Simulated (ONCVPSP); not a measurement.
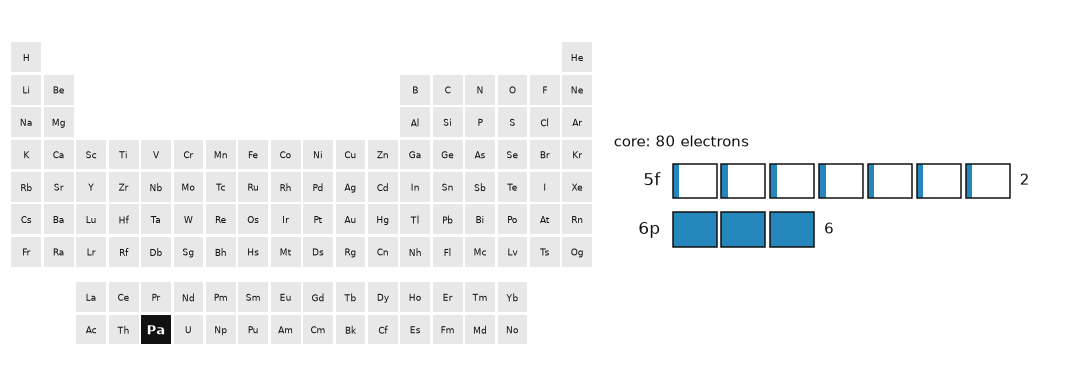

*Left, the place of protactinium in the periodic table; right, the valence shells of the reference configuration: a box for each of the 2l + 1 orbitals, shaded by the share of the shell that is filled, with the electron count at the right.*

Pa: pseudopotential generation

Protactinium (Pa, Z = 91), core [Xe] 4f14 5d10 6s2, reference valence 5f2 6p6 (an ion of charge +3), valence charge 11. Level asked for: ONCV potential, PBEsol, fully relativistic, made with ONCVPSP 4.0.1.

### The input
```
# ATOM AND REFERENCE CONFIGURATION
# atsym  z   nc   nv     iexc    psfile
  Pa 91.00   14    2  -116133      upf
#
#   n    l    f
    1    0    2.00
    2    0    2.00
    2    1    6.00
    3    0    2.00
    3    1    6.00
    3    2   10.00
    4    0    2.00
    4    1    6.00
    4    2   10.00
    4    3   14.00
    5    0    2.00
    5    1    6.00
    5    2   10.00
    6    0    2.00
    5    3    2.00
    6    1    6.00
#
# PSEUDOPOTENTIAL AND OPTIMIZATION
# lmax
    3
#
#   l,   rc,      ep,       ncon, nbas, qcut
    0    2.90    0.14    4    8    2.00
    1    2.75    0.00    4    8    5.30
    2    2.50    0.06    4    7    3.70
    3    1.25    0.00    4    7    9.90
#
# LOCAL POTENTIAL
# lloc, lpopt,  rc(5),   dvloc0
    3    5    1.25    0.00
#
# VANDERBILT-KLEINMAN-BYLANDER PROJECTORs
# l, nproj, debl
    0    2    1.20
    1    2    3.50
    2    2    1.50
    3    0    1.90
#
# MODEL CORE CHARGE
# icmod, fcfact, rcfact
    0    0.00    0.00
#
# LOG DERIVATIVE ANALYSIS
# epsh1, epsh2, depsh
   -3.00    5.00    0.02
#
# OUTPUT GRID
# rlmax, drl
    6.00    0.01
#
# TEST CONFIGURATIONS
# ncnf
    4
# nvcnf
#   n    l    f
    4
    5    3    2.00
    6    1    6.00
    6    2    1.00
    7    0    2.00
#
    4
    5    3    2.00
    6    1    6.00
    6    2    1.00
    7    0    1.00
#
    3
    5    3    2.00
    6    1    6.00
    6    2    1.00
#
    4
    5    3    1.00
    6    1    6.00
    6    2    2.00
    7    0    2.00
#
```

Hardware: 1 CPU thread, shared host.

Command:
```bash
oncvpspr.x < Pa.dat > Pa.out
```

### Output (extracts)
```
ONCVPSP  (Optimized Norm-Conservinng Vanderbilt PSeudopotential)
relativistic version 4.0.1

#   n    l    f        energy (Ha)
    1    0    2.00    -4.1445858D+03
    2    0    2.00    -7.7146469D+02
    2    1    6.00    -6.1028887D+02    -7.4353191D+02
    3    0    2.00    -1.9457249D+02
    3    1    6.00    -1.5130539D+02    -1.8191486D+02
    3    2   10.00    -1.2499294D+02    -1.3123734D+02
    4    0    2.00    -4.9788259D+01
    4    1    6.00    -3.6176140D+01    -4.4114230D+01
    4    2   10.00    -2.5667868D+01    -2.7131391D+01
    4    3   14.00    -1.3411321D+01    -1.3788597D+01
    5    0    2.00    -1.1592437D+01
    5    1    6.00    -7.5614825D+00    -9.4127701D+00
    5    2   10.00    -4.1090549D+00    -4.3816815D+00
    6    0    2.00    -2.4861073D+00
    5    3    2.00    -8.7426989D-01    -9.0197275D-01
    6    1    6.00    -1.5460997D+00    -1.8578872D+00

Reference configufation results
  iterations    23
  all-electron total energy (Ha)   -2.72939113D+04

Begin loop to  construct optimized pseudo wave functions
and semi-local pseudopoentials for all angular momenta

WARNING wellstate: moderately localized bound state found for n= 7 l=  0
WARNING scattering state with energy  0.05000000
WARNING will be used for the first projector

   Wellstate for l =  0  n =  9 kap= -1
     eigenvalue =   0.0500
     asymptotic potential =   0.5500
     half-point radius =  8.2445

   Wellstate for l =  0  n = 10 kap= -1
     eigenvalue =   1.2500
     asymptotic potential =   1.7500
     half-point radius =  5.9530

Calculating optimized projector #   1

 for l=   0

    Fraction of norm inside rc  0.098277
    Optimizing pswf for qcut=   2.00 a_B^-1,  ecut=   2.01 Ha
    Residual kinetic energy error=  9.44D-03 Ha
 ERROR pspot:  first pseudo wave function has node,          program will stop
 ERROR pspot: try changing psp parameters for this l
```

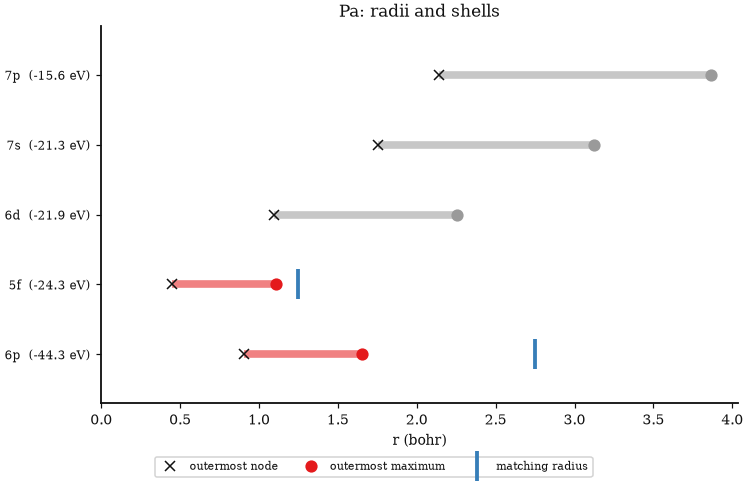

*Outer shells of the all-electron reference atom: each bar runs from the outermost node (or the nucleus) to the outermost maximum of u(r); the tick is the radius chosen for the pseudo-wave. Shells without a tick have no pseudo-wave of their own. Levels, nodes and maxima are from ld1.x, scalar-relativistic.*

- Radii against the shells: 6p: 2.75 bohr, outside the maximum; 5f: 1.25 bohr, outside the maximum.

### Outcome

```
quantity                value
 outcome  ended with an error
```

### Diagnosis

The generator stopped with the message “ERROR pspot: first pseudo wave function has node, program will stop”. In words: the optimised pseudo-wave of the first projector has a node, so the radial equation cannot be inverted for a potential. It was at work on the s channel when it stopped.

Timing: the ONCVPSP run behind this lasted 0.46 s of wall time on one thread (processor not recorded).
